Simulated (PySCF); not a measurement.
Consider C$_{14}$H$_{20}$Ru (Ru(C5H4Et)(dmpd)).

Input file:

```
{"job": {"kind": "uv", "xc": "wB97X-D", "basis": "def2-SVPD", "ip": false, "nstates": 10}, "charge": 0, "multiplicity": 1}
Ru     0.197773    -0.170166    -0.220384
C     -0.746706     0.560433     1.577595
C     -1.946131     1.449154     1.682535
C     -2.317575     1.774414     3.126116
C      0.633008     0.971322     1.579180
C      1.463500    -0.185986     1.625859
C      0.616638    -1.330623     1.651500
C     -0.733047    -0.876391     1.620643
H     -1.750799     2.377540     1.122940
H     -2.793284     0.963644     1.172862
H     -1.489398     2.282677     3.644084
H     -2.546142     0.858839     3.693583
H     -3.199367     2.431865     3.174401
H      0.978477     2.005026     1.560017
H      2.552599    -0.193758     1.636953
H      0.942633    -2.369405     1.680300
H     -1.619747    -1.510276     1.630740
C     -1.296099    -0.845354    -1.594120
C     -0.073514    -1.554175    -1.833292
C     -0.012036    -3.052433    -1.704505
C      1.148440    -0.845206    -2.056439
C      1.346414     0.559656    -1.874913
C      2.757906     1.072795    -1.784497
C      0.230756     1.428234    -1.638630
H     -2.114873    -1.462791    -1.205605
H     -0.266133    -3.528829    -2.666440
H      0.985404    -3.403369    -1.401375
H     -0.743663    -3.405742    -0.963499
H      2.055209    -1.455499    -2.125398
H      3.084823     1.465299    -2.762224
H      3.466263     0.290034    -1.475786
H      2.820742     1.901337    -1.064236
H      0.498184     2.429821    -1.280606
H     -1.642342    -0.064764    -2.272987
H     -0.633014     1.435898    -2.305110
```

Command:

```sh
OMP_NUM_THREADS=2 python probes_run.py task.json out
```

Geometry: PBE0-D3(BJ)/def2-SVP; core potentials replace the inner electrons of Ru.

Level of theory: wB97X-D/def2-SVPD, SCF density, gas phase, scalar-relativistic core potentials on the heavy atoms (PySCF).

### Predict the electron density and electron localisation function between the atoms.

C–C (1.42 Å): the density is about 2 e/Å³ at the midpoint; the ELF peaks at about 0.95 between the atoms; localised, covalent bonding.
C–H (1.09 Å): ρ is about 2 e/Å³ halfway; the ELF climbs to about 1 towards the hydrogen, as it does in any bond to H: an ordinary covalent bond to hydrogen.
C–C (1.50 Å): the density is about 1.7 e/Å³ at the midpoint; the ELF peaks at about 0.95 between the atoms, as expected for a shared electron pair.

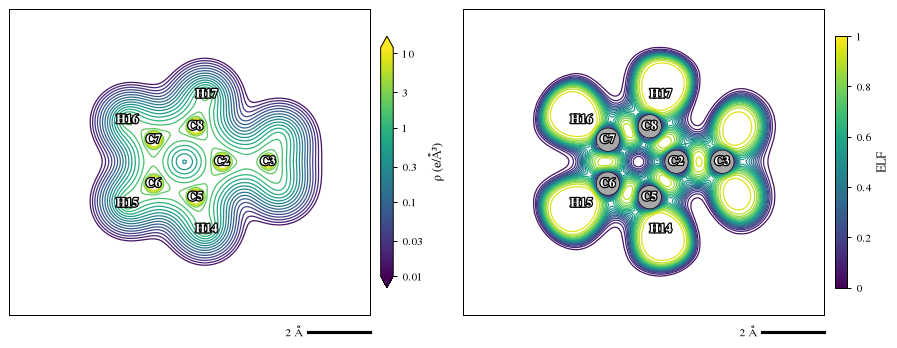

Computed electron density and electron localisation function on the plane of atoms C6, C7 and C8, in this order. Grey discs cover the atomic cores in the ELF map. 

Timing: the TDDFT wB97X-D/def2-SVPD run behind this (35 atoms in its input) took 6.9 min of wall time on 2 threads of Intel Xeon Platinum 8259CL, with a peak memory of 4.6 GiB. The host was shared with other jobs.
